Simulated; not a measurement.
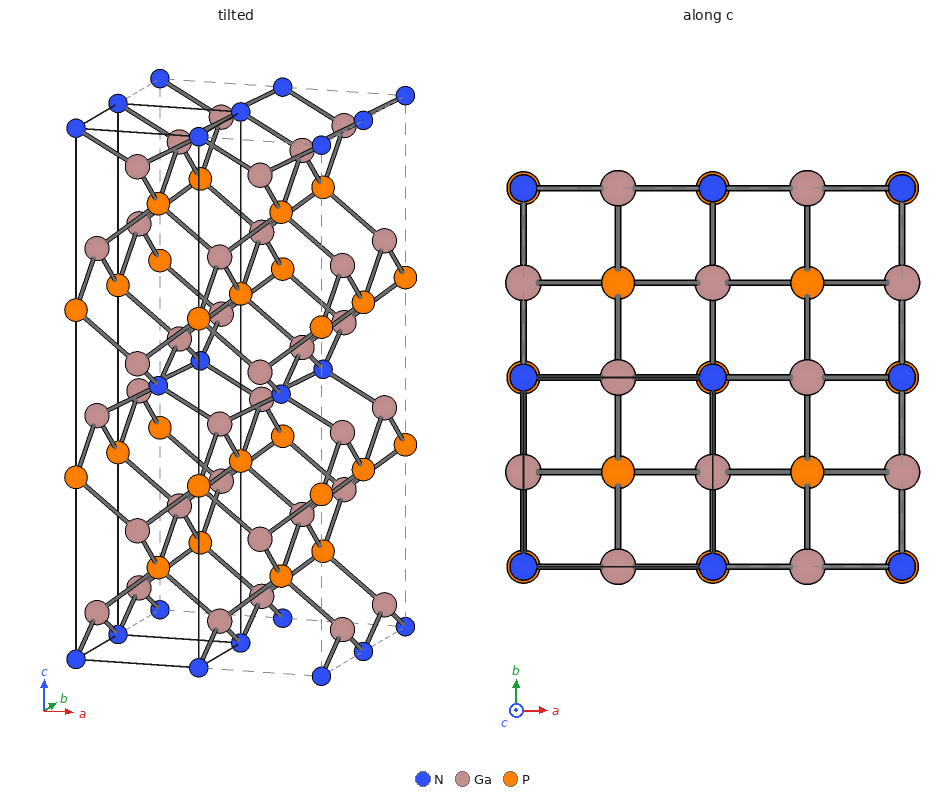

A ball-and-stick rendering, viewed slightly off an axis and along the c axis. One conventional unit cell is drawn solid; the view covers 2×2×1 cells.

Ga3P2N, space group I-4m2 (No. 119), a = 3.65 Å, b = 3.65 Å, c = 15.26 Å, α = 90.00°, β = 90.00°, γ = 90.00°.

Method used: unnamed code, difference of finished runs, DFT, PBE, plane waves, PAW. It ran with a 420 eV plane-wave basis.

> Metal or not?

A semiconductor at this level, with a gap of 0.29 eV.

The structure comes from a structure type filled with these elements by a generator (whether the compound takes this form wasn't checked). Earlier steps of the study, as a rule a relaxation of our own, may have changed the cell and positions, so they can lie some per cent off the listed ones. A calculation with the program used it as input.
